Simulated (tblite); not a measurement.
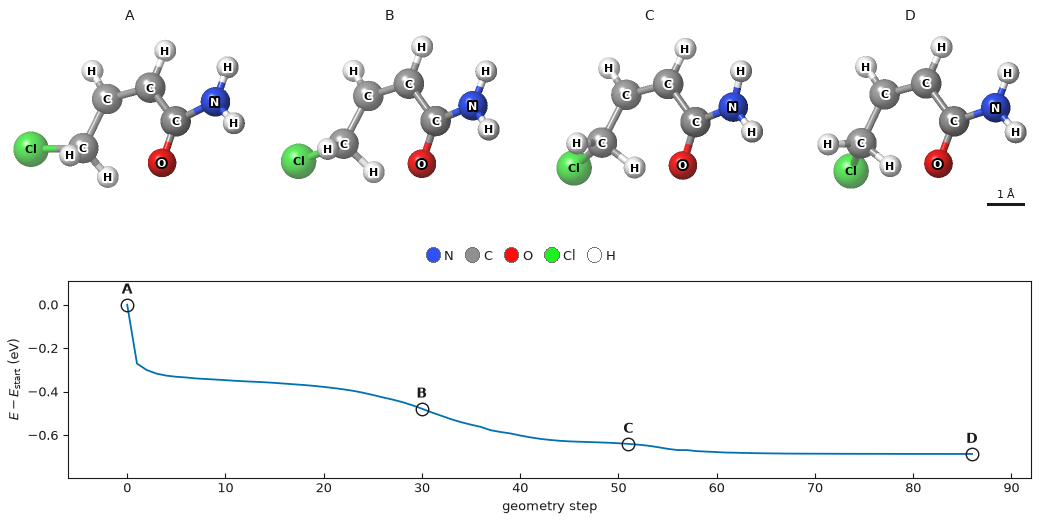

Frames of a relaxation of C4H6ClNO (charge +1, multiplicity 2), marked on the history of the run. The picture is a ball-and-stick view, seen at a tilt.

Level of theory: GFN2-xTB geometry optimisation, gas phase in tblite. 

What happens along the run?

Answer. The atom that moves furthest after the best rigid fit is the Cl atom (1.29 Å). Largest moves by element: Cl 1.29 Å, H 1.10 Å, O 0.30 Å, N 0.26 Å, C 0.22 Å. Among the contacts that change: C–C 1.442 → 1.331 Å, C–H 1.092 → 1.166 Å, C–Cl 1.788 → 1.746 Å, C–N 1.348 → 1.320 Å. Bond angles that change, for instance: C–C–H 111.4° → 102.4°, C–C–H 116.3° → 122.3°, C–C–Cl 109.5° → 115.3°. Among other motions, groups turn about C–C by about 55°. The energy falls by 0.687 eV in 86 geometry steps. From step 0 to 30: an H atom moves most (0.49 Å), energy −0.478 eV. From step 30 to 51: the Cl atom moves most (0.48 Å), energy −0.162 eV. From step 51 to 86: the Cl atom moves most (0.47 Å), energy −0.046 eV.

The GFN2-xTB geometry optimisation behind this (13 atoms in its input) took 0.52 s on one thread of Arm Neoverse V1, with a peak memory of 0.18 GiB. The host was shared with other jobs.
